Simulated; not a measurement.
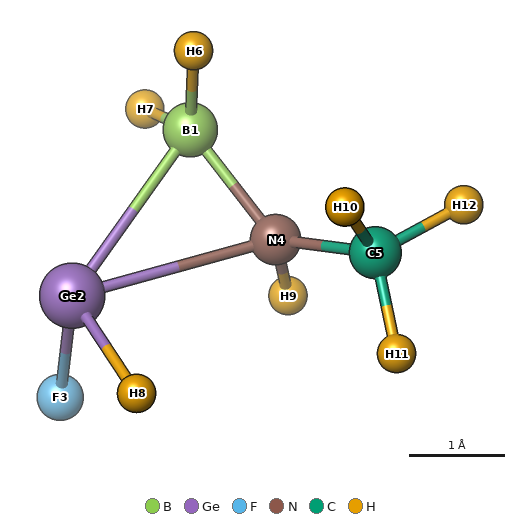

Fig. 1: The starting structure (ball-and-stick view, seen at a tilt; atoms are numbered from 1 in the order of the input). Sticks mark near contacts.

## CH7BFGeN: nudged elastic band (part 1 of 2)

The run: nudged elastic band of CH7BFGeN. Method and program: RKS PBE/def2-SVP.

The run did not end well. It belongs to a series of runs on one base structure; here: band between the two ends.

**Input file**
```yaml
crystal:
  periodic: [false, false, false]
  atoms:
    - { symbol: B, position_ang: [0.176941, 1.119707, 0.879056] }
    - { symbol: Ge, position_ang: [0.214531, -1.015543, 1.611924] }
    - { symbol: F, position_ang: [-1.500118, -1.425484, 1.92859] }
    - { symbol: "N", position_ang: [-0.367184, 0.272783, -0.196026] }
    - { symbol: C, position_ang: [0.284522, 0.019122, -1.478709] }
    - { symbol: H, position_ang: [1.31968, 1.51331, 0.752853] }
    - { symbol: H, position_ang: [-0.611702, 1.626267, 1.650723] }
    - { symbol: H, position_ang: [0.540126, -2.155932, 0.541646] }
    - { symbol: H, position_ang: [-1.382, 0.114456, -0.202492] }
    - { symbol: H, position_ang: [1.381385, -0.012223, -1.337368] }
    - { symbol: H, position_ang: [-0.041729, -0.945566, -1.913726] }
    - { symbol: H, position_ang: [0.062548, 0.833803, -2.202471] }
basis:
  gaussian: { orbitals: def2-SVP }
hamiltonian:
  xc: pbe
neb:
  order_check: false
  images: 5
  f_tol: 0.05
  max_iterations: 60
  final_atoms:
    - { symbol: B, position_ang: [0.31373916, 1.1938545, 0.64725923] }
    - { symbol: Ge, position_ang: [0.13576195, -0.82932812, 1.20493001] }
    - { symbol: F, position_ang: [-1.28604052, -1.58097309, 1.96388213] }
    - { symbol: "N", position_ang: [-0.49767958, -0.6466718, -0.79796494] }
    - { symbol: C, position_ang: [0.35703417, 0.60122122, -0.89199511] }
    - { symbol: H, position_ang: [-0.78786368, 1.66363238, 0.93587161] }
    - { symbol: H, position_ang: [1.27454826, 1.81070345, 1.08150271] }
    - { symbol: H, position_ang: [1.09407553, -2.07998582, 1.0750413] }
    - { symbol: H, position_ang: [-1.49697466, -0.39541683, -0.75381157] }
    - { symbol: H, position_ang: [-0.38246255, -1.34427521, -1.54894751] }
    - { symbol: H, position_ang: [-0.01653764, 1.28718463, -1.68235269] }
    - { symbol: H, position_ang: [1.36939955, 0.26475469, -1.19941516] }
  initial_path:
    images:
      - { positions_ang: [[0.176941, 1.119707, 0.879056], [0.214531, -1.015543, 1.611924], [-1.500118, -1.425484, 1.92859], [-0.367184, 0.272783, -0.196026], [0.284522, 0.019122, -1.478709], [1.31968, 1.51331, 0.752853], [-0.611702, 1.626267, 1.650723], [0.540126, -2.155932, 0.541646], [-1.382, 0.114456, -0.202492], [1.381385, -0.012223, -1.337368], [-0.041729, -0.945566, -1.913726], [0.062548, 0.833803, -2.202471]] }
      - { positions_ang: [[0.2241035, 1.16301508, 1.10464397], [0.11887636, -0.88013755, 1.38794877], [-1.42496065, -1.40035343, 1.9524179], [-0.46583955, -0.01962928, -0.40062925], [0.30100976, -0.07139242, -1.56837718], [1.22359921, 1.67113451, 0.81850579], [-0.49973374, 1.65979279, 1.92937368], [0.79130944, -1.90077053, 0.69220997], [-1.41291462, 0.1215392, -0.40703006], [0.98794593, -0.50202497, -1.32002709], [-0.05240566, -0.7132342, -2.19157896], [0.28601003, 0.81676081, -1.96345754]] }
      - { positions_ang: [[0.27126601, 1.20632315, 1.33023194], [0.02322172, -0.7447321, 1.16397355], [-1.3498033, -1.37522287, 1.97624579], [-0.5644951, -0.31204156, -0.60523251], [0.31749751, -0.16190683, -1.65804535], [1.12751841, 1.82895901, 0.88415858], [-0.38776549, 1.69331858, 2.20802436], [1.04249287, -1.64560906, 0.84277394], [-1.44382924, 0.1286224, -0.61156812], [0.59450686, -0.99182694, -1.30268619], [-0.06308231, -0.4809024, -2.46943192], [0.50947205, 0.79971862, -1.72444408]] }
      - { positions_ang: [[0.31842851, 1.24963123, 1.55581992], [-0.07243291, -0.60932664, 0.93999832], [-1.27464595, -1.3500923, 2.00007369], [-0.66315065, -0.60445384, -0.80983576], [0.33398527, -0.25242125, -1.74771353], [1.03143762, 1.98678352, 0.94981137], [-0.27579723, 1.72684437, 2.48667503], [1.29367631, -1.39044759, 0.99333791], [-1.47474386, 0.1357056, -0.81610617], [0.20106778, -1.48162891, -1.28534528], [-0.07375897, -0.24857061, -2.74728487], [0.73293408, 0.78267644, -1.48543062]] }
      - { positions_ang: [[0.31686539, 1.23103898, 1.25296636], [-0.00303462, -0.68266047, 1.02830888], [-1.27844414, -1.42705256, 1.98800984], [-0.60799363, -0.6185265, -0.80587882], [0.34166824, 0.03212624, -1.46247406], [0.42500385, 1.87906647, 0.94516478], [0.2409846, 1.75479739, 2.01828426], [1.22714272, -1.62029367, 1.02057238], [-1.48215412, -0.04133521, -0.79534131], [0.00655767, -1.43584435, -1.37321269], [-0.05468519, 0.26334781, -2.39230748], [0.94508924, 0.61003585, -1.39009214]] }
      - { positions_ang: [[0.31530228, 1.21244674, 0.95011279], [0.06636367, -0.7559943, 1.11661944], [-1.28224233, -1.50401282, 1.97594599], [-0.55283661, -0.63259915, -0.80192188], [0.3493512, 0.31667373, -1.17723458], [-0.18142992, 1.77134942, 0.9405182], [0.75776643, 1.78275042, 1.54989348], [1.16060912, -1.85013974, 1.04780684], [-1.48956439, -0.21837602, -0.77457644], [-0.18795244, -1.39005978, -1.4610801], [-0.03561141, 0.77526622, -2.03733008], [1.1572444, 0.43739527, -1.29475365]] }
      - { positions_ang: [[0.31373916, 1.1938545, 0.64725923], [0.13576195, -0.82932812, 1.20493001], [-1.28604052, -1.58097309, 1.96388213], [-0.49767958, -0.6466718, -0.79796494], [0.35703417, 0.60122122, -0.89199511], [-0.78786368, 1.66363238, 0.93587161], [1.27454826, 1.81070345, 1.08150271], [1.09407553, -2.07998582, 1.0750413], [-1.49697466, -0.39541683, -0.75381157], [-0.38246255, -1.34427521, -1.54894751], [-0.01653764, 1.28718463, -1.68235269], [1.36939955, 0.26475469, -1.19941516]] }
```

Run on 2 threads of Arm Neoverse V1, 24 GiB of memory available, shared host.

Launched with:
```bash
dft run input.yaml --threads 2 --pin off --max-ram 3072MiB --backend cpu --events-out ev --progress --plain --runs-dir out
```

**What the program printed**
```
Engine: dft, aarch64-unknown-linux-gnu
Functional definition: PBE
  parameter kappa = 0.804
  parameter beta = 0.06672455060314922
  exchange = pbe_x(kappa = kappa, mu = beta*pi^2/3)
  correlation = pbe_c(beta = beta)
1389 factors; their error is unknown
mean field evaluation 1: about -62513.9418 eV, gradient 7.2e1 eV
mean field evaluation 2: about -62460.7775 eV, gradient 1.6e2 eV
mean field evaluation 4: about -62525.5769 eV, gradient 1.7e1 eV
mean field evaluation 8: about -62526.2298 eV, gradient 2.9e-1 eV
mean field evaluation 16: about -62526.1514 eV, gradient 8.7e-4 eV
mean field -62526.15137587 eV, -2297.7936813156 hartree, gradient 1.9e-5 eV, S^2 0.000000; 0 other end points of the search recorded, 0 dependent functions left out
the calculation of the forces begins
reference -62526.15141363 eV, -2297.7936827032 hartree; 33, 33 occupied and 90, 90 virtual orbitals, 1389 factors
1389 factors; their error is unknown
mean field evaluation 32: about -62525.8064 eV, gradient 5.5e-2 eV
mean field -62525.80640639 eV, -2297.7810039212 hartree, gradient 3.2e-5 eV, S^2 0.000000; 0 other end points of the search recorded, 0 dependent functions left out
[... from here on the field's lines of each further geometry are left out, up to the last ...]
NEB iter   1: max|band force component| = 4.389e1 eV/Å  barrier→ = 18.1973 eV  barrier← = 17.8524 eV  Δτ_max = 0.1983 Å  (263 SCF iters)
NEB iter   2: max|band force component| = 5.092e0 eV/Å  barrier→ = 7.8833 eV  barrier← = 7.5383 eV  Δτ_max = 0.2000 Å  (214 SCF iters)
NEB iter   3: max|band force component| = 3.535e0 eV/Å  barrier→ = 6.0091 eV  barrier← = 5.6642 eV  Δτ_max = 0.2000 Å  (169 SCF iters)
NEB iter   4: max|band force component| = 2.543e0 eV/Å  barrier→ = 4.8886 eV  barrier← = 4.5437 eV  Δτ_max = 0.1991 Å  (160 SCF iters)
NEB iter   5: max|band force component| = 1.332e0 eV/Å  barrier→ = 4.4775 eV  barrier← = 4.1325 eV  Δτ_max = 0.1958 Å  (157 SCF iters)
NEB iter   6: max|band force component| = 1.214e0 eV/Å  barrier→ = 4.2516 eV  barrier← = 3.9067 eV  Δτ_max = 0.2000 Å  (156 SCF iters)
NEB iter   7: max|band force component| = 1.634e0 eV/Å  barrier→ = 3.9572 eV  barrier← = 3.6122 eV  Δτ_max = 0.1003 Å  (160 SCF iters)
NEB iter   8: max|band force component| = 1.374e0 eV/Å  barrier→ = 3.6982 eV  barrier← = 3.3532 eV  Δτ_max = 0.1005 Å  (155 SCF iters)
NEB iter   9: max|band force component| = 7.802e-1 eV/Å  barrier→ = 3.4945 eV  barrier← = 3.1496 eV  Δτ_max = 0.1002 Å  (164 SCF iters)
NEB iter  10: max|band force component| = 4.889e-1 eV/Å  barrier→ = 3.4268 eV  barrier← = 3.0819 eV  CI = image 4  Δτ_max = 0.1003 Å  (157 SCF iters)
NEB iter  11: max|band force component| = 4.041e-1 eV/Å  barrier→ = 3.3899 eV  barrier← = 3.0449 eV  CI = image 4  Δτ_max = 0.1005 Å  (155 SCF iters)
NEB iter  12: max|band force component| = 5.424e-1 eV/Å  barrier→ = 3.3588 eV  barrier← = 3.0138 eV  CI = image 4  Δτ_max = 0.0501 Å  (155 SCF iters)
NEB iter  13: max|band force component| = 6.054e-1 eV/Å  barrier→ = 3.3468 eV  barrier← = 3.0018 eV  CI = image 4  Δτ_max = 0.1002 Å  (156 SCF iters)
NEB iter  14: max|band force component| = 4.941e-1 eV/Å  barrier→ = 3.3297 eV  barrier← = 2.9847 eV  CI = image 4  Δτ_max = 0.1011 Å  (158 SCF iters)
NEB iter  15: max|band force component| = 7.584e-1 eV/Å  barrier→ = 3.3259 eV  barrier← = 2.9809 eV  CI = image 4  Δτ_max = 0.0501 Å  (158 SCF iters)
NEB iter  16: max|band force component| = 1.463e0 eV/Å  barrier→ = 3.3714 eV  barrier← = 3.0264 eV  CI = image 4  Δτ_max = 0.0501 Å  (158 SCF iters)
NEB iter  17: max|band force component| = 1.652e0 eV/Å  barrier→ = 3.3950 eV  barrier← = 3.0500 eV  CI = image 4  Δτ_max = 0.1004 Å  (152 SCF iters)
NEB iter  18: max|band force component| = 2.236e0 eV/Å  barrier→ = 3.5405 eV  barrier← = 3.1955 eV  CI = image 4  Δτ_max = 0.2000 Å  (158 SCF iters)
NEB iter  19: max|band force component| = 2.311e0 eV/Å  barrier→ = 3.8640 eV  barrier← = 3.5190 eV  CI = image 4  Δτ_max = 0.2000 Å  (156 SCF iters)
NEB iter  20: max|band force component| = 2.186e0 eV/Å  barrier→ = 4.3954 eV  barrier← = 4.0504 eV  CI = image 4  Δτ_max = 0.1989 Å  (171 SCF iters)
NEB iter  21: max|band force component| = 1.644e0 eV/Å  barrier→ = 4.6233 eV  barrier← = 4.2784 eV  CI = image 4  Δτ_max = 0.1996 Å  (168 SCF iters)
NEB iter  22: max|band force component| = 1.306e0 eV/Å  barrier→ = 4.4842 eV  barrier← = 4.1393 eV  CI = image 4  Δτ_max = 0.1987 Å  (160 SCF iters)
NEB iter  23: max|band force component| = 7.357e-1 eV/Å  barrier→ = 4.4446 eV  barrier← = 4.0996 eV  CI = image 4  Δτ_max = 0.2000 Å  (154 SCF iters)
NEB iter  24: max|band force component| = 5.259e-1 eV/Å  barrier→ = 4.4105 eV  barrier← = 4.0656 eV  CI = image 4  Δτ_max = 0.0380 Å  (160 SCF iters)
NEB iter  25: max|band force component| = 3.363e-1 eV/Å  barrier→ = 4.4036 eV  barrier← = 4.0586 eV  CI = image 4  Δτ_max = 0.0453 Å  (152 SCF iters)
NEB iter  26: max|band force component| = 1.887e-1 eV/Å  barrier→ = 4.3987 eV  barrier← = 4.0538 eV  CI = image 4  Δτ_max = 0.0508 Å  (151 SCF iters)
NEB iter  27: max|band force component| = 6.900e-2 eV/Å  barrier→ = 4.3955 eV  barrier← = 4.0506 eV  CI = image 4  Δτ_max = 0.0967 Å  (153 SCF iters)
NEB iter  28: max|band force component| = 1.329e-1 eV/Å  barrier→ = 4.3910 eV  barrier← = 4.0460 eV  CI = image 4  Δτ_max = 0.0478 Å  (152 SCF iters)
NEB iter  29: max|band force component| = 9.368e-2 eV/Å  barrier→ = 4.3857 eV  barrier← = 4.0407 eV  CI = image 4  Δτ_max = 0.0482 Å  (154 SCF iters)
NEB iter  30: max|band force component| = 8.602e-2 eV/Å  barrier→ = 4.3816 eV  barrier← = 4.0366 eV  CI = image 4  Δτ_max = 0.0966 Å  (155 SCF iters)
NEB iter  31: max|band force component| = 9.648e-2 eV/Å  barrier→ = 4.3708 eV  barrier← = 4.0259 eV  CI = image 4  Δτ_max = 0.0965 Å  (160 SCF iters)
NEB iter  32: max|band force component| = 1.140e-1 eV/Å  barrier→ = 4.3579 eV  barrier← = 4.0130 eV  CI = image 4  Δτ_max = 0.1931 Å  (157 SCF iters)
NEB iter  33: max|band force component| = 1.563e-1 eV/Å  barrier→ = 4.3268 eV  barrier← = 3.9819 eV  CI = image 4  Δτ_max = 0.1931 Å  (155 SCF iters)
NEB iter  34: max|band force component| = 1.673e-1 eV/Å  barrier→ = 4.2901 eV  barrier← = 3.9451 eV  CI = image 4  Δτ_max = 0.1931 Å  (156 SCF iters)
NEB iter  35: max|band force component| = 2.085e-1 eV/Å  barrier→ = 4.2445 eV  barrier← = 3.8995 eV  CI = image 4  Δτ_max = 0.1930 Å  (156 SCF iters)
NEB iter  36: max|band force component| = 3.010e-1 eV/Å  barrier→ = 4.1864 eV  barrier← = 3.8414 eV  CI = image 4  Δτ_max = 0.0963 Å  (157 SCF iters)
NEB iter  37: max|band force component| = 3.422e-1 eV/Å  barrier→ = 4.1497 eV  barrier← = 3.8047 eV  CI = image 4  Δτ_max = 0.0486 Å  (156 SCF iters)
NEB iter  38: max|band force component| = 3.562e-1 eV/Å  barrier→ = 4.1280 eV  barrier← = 3.7830 eV  CI = image 4  Δτ_max = 0.0481 Å  (158 SCF iters)
NEB iter  39: max|band force component| = 3.618e-1 eV/Å  barrier→ = 4.1035 eV  barrier← = 3.7585 eV  CI = image 4  Δτ_max = 0.0961 Å  (160 SCF iters)
NEB iter  40: max|band force component| = 3.682e-1 eV/Å  barrier→ = 4.0497 eV  barrier← = 3.7047 eV  CI = image 4  Δτ_max = 0.1921 Å  (156 SCF iters)
NEB iter  41: max|band force component| = 4.436e-1 eV/Å  barrier→ = 3.9341 eV  barrier← = 3.5892 eV  CI = image 4  Δτ_max = 0.1921 Å  (155 SCF iters)
NEB iter  42: max|band force component| = 5.100e-1 eV/Å  barrier→ = 3.8160 eV  barrier← = 3.4710 eV  CI = image 4  Δτ_max = 0.0961 Å  (160 SCF iters)
NEB iter  43: max|band force component| = 4.597e-1 eV/Å  barrier→ = 3.7536 eV  barrier← = 3.4087 eV  CI = image 4  Δτ_max = 0.0961 Å  (156 SCF iters)
NEB iter  44: max|band force component| = 4.633e-1 eV/Å  barrier→ = 3.6944 eV  barrier← = 3.3494 eV  CI = image 4  Δτ_max = 0.0956 Å  (156 SCF iters)
NEB iter  45: max|band force component| = 4.424e-1 eV/Å  barrier→ = 3.6502 eV  barrier← = 3.3052 eV  CI = image 4  Δτ_max = 0.0920 Å  (147 SCF iters)
NEB iter  46: max|band force component| = 3.677e-1 eV/Å  barrier→ = 3.6347 eV  barrier← = 3.2897 eV  CI = image 4  Δτ_max = 0.0933 Å  (155 SCF iters)
NEB iter  47: max|band force component| = 2.417e-1 eV/Å  barrier→ = 3.6249 eV  barrier← = 3.2799 eV  CI = image 4  Δτ_max = 0.0960 Å  (156 SCF iters)
NEB iter  48: max|band force component| = 3.072e-1 eV/Å  barrier→ = 3.6192 eV  barrier← = 3.2742 eV  CI = image 4  Δτ_max = 0.0490 Å  (156 SCF iters)
NEB iter  49: max|band force component| = 2.399e-1 eV/Å  barrier→ = 3.6154 eV  barrier← = 3.2705 eV  CI = image 4  Δτ_max = 0.0484 Å  (147 SCF iters)
NEB iter  50: max|band force component| = 1.607e-1 eV/Å  barrier→ = 3.6079 eV  barrier← = 3.2629 eV  CI = image 4  Δτ_max = 0.0482 Å  (153 SCF iters)
NEB iter  51: max|band force component| = 1.718e-1 eV/Å  barrier→ = 3.5993 eV  barrier← = 3.2543 eV  CI = image 4  Δτ_max = 0.0483 Å  (151 SCF iters)
NEB iter  52: max|band force component| = 1.867e-1 eV/Å  barrier→ = 3.5909 eV  barrier← = 3.2459 eV  CI = image 4  Δτ_max = 0.0967 Å  (153 SCF iters)
NEB iter  53: max|band force component| = 2.091e-1 eV/Å  barrier→ = 3.5762 eV  barrier← = 3.2312 eV  CI = image 4  Δτ_max = 0.0966 Å  (151 SCF iters)
NEB iter  54: max|band force component| = 2.359e-1 eV/Å  barrier→ = 3.5572 eV  barrier← = 3.2122 eV  CI = image 4  Δτ_max = 0.0481 Å  (152 SCF iters)
NEB iter  55: max|band force component| = 2.303e-1 eV/Å  barrier→ = 3.5474 eV  barrier← = 3.2024 eV  CI = image 4  Δτ_max = 0.0481 Å  (154 SCF iters)
NEB iter  56: max|band force component| = 2.282e-1 eV/Å  barrier→ = 3.5375 eV  barrier← = 3.1925 eV  CI = image 4  Δτ_max = 0.0482 Å  (154 SCF iters)
NEB iter  57: max|band force component| = 2.225e-1 eV/Å  barrier→ = 3.5276 eV  barrier← = 3.1827 eV  CI = image 4  Δτ_max = 0.0482 Å  (154 SCF iters)
NEB iter  58: max|band force component| = 2.141e-1 eV/Å  barrier→ = 3.5179 eV  barrier← = 3.1729 eV  CI = image 4  Δτ_max = 0.0482 Å  (154 SCF iters)
NEB iter  59: max|band force component| = 2.022e-1 eV/Å  barrier→ = 3.5084 eV  barrier← = 3.1634 eV  CI = image 4  Δτ_max = 0.0964 Å  (155 SCF iters)
the calculation of the forces begins
reference -62522.66042958 eV, -2297.6653914055 hartree; 33, 33 occupied and 90, 90 virtual orbitals, 1389 factors
these checks for a lower state are left out or cut short: starts, cluster_reference, orbital_swaps, neighbouring_geometries, increment
1389 factors; their error is unknown
mean field -62525.72870994 eV, -2297.7781486291 hartree, gradient 2.4e-5 eV, S^2 0.000000; 0 other end points of the search recorded, 0 dependent functions left out
the calculation of the forces begins
reference -62525.72874881 eV, -2297.7781500575 hartree; 33, 33 occupied and 90, 90 virtual orbitals, 1389 factors
NEB iter  60: max|band force component| = 1.755e-1 eV/Å  barrier→ = 3.4910 eV  barrier← = 3.1460 eV  CI = image 4  Δτ_max = 0.1922 Å  (153 SCF iters)
```

Cost: the PBE/def2-SVP path search behind this (12 atoms in its input) lasted 14 min of wall time on 2 threads of Arm Neoverse V1. The machine was shared, and the program was a development build.
